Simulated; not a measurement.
# Cu on the Ga site in GaN: how the atoms around it move

Cu on the Ga site in GaN, a crystal with space group F4̄3m: charge state −1, in a supercell of 54 atoms whose total spin moment was set to 1 μB. The atoms were relaxed with r²SCAN.

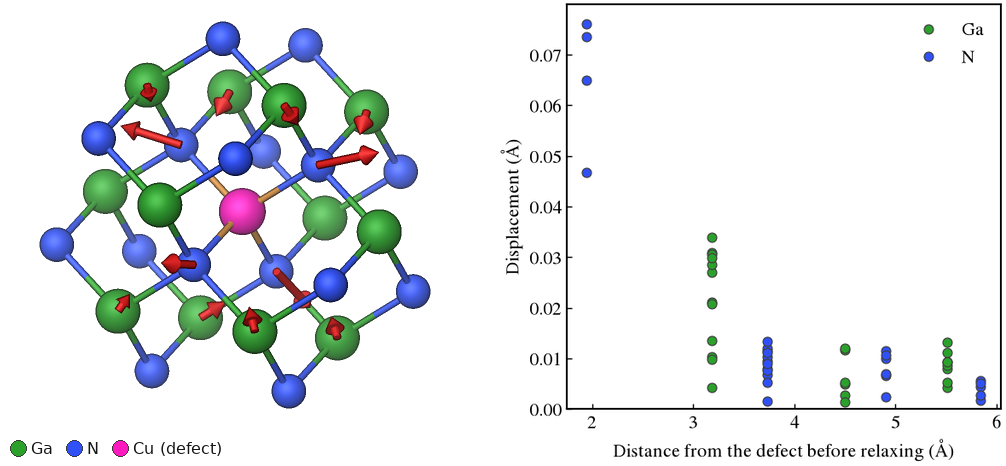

Left: the surroundings of the defect before relaxing, with arrows 20 times as long as the displacements. Right: how far each other atom moves.

The nearest neighbours of the Cu atom are four N. Their distance from it grows from 1.95 to 2.01 Å on average. The largest displacement of another atom is 0.08 Å; beyond 4.8 Å, half the shortest distance between a defect and its periodic image, no atom moves by more than 0.02 Å.

The run (relaxation of atoms, r2SCAN, spin-polarised, Ga26CuN27, 54 atoms, charge -1, k-mesh 2×2×2, cutoff 500 eV) took 29 min on 4 threads of Arm Neoverse V2, shared host.
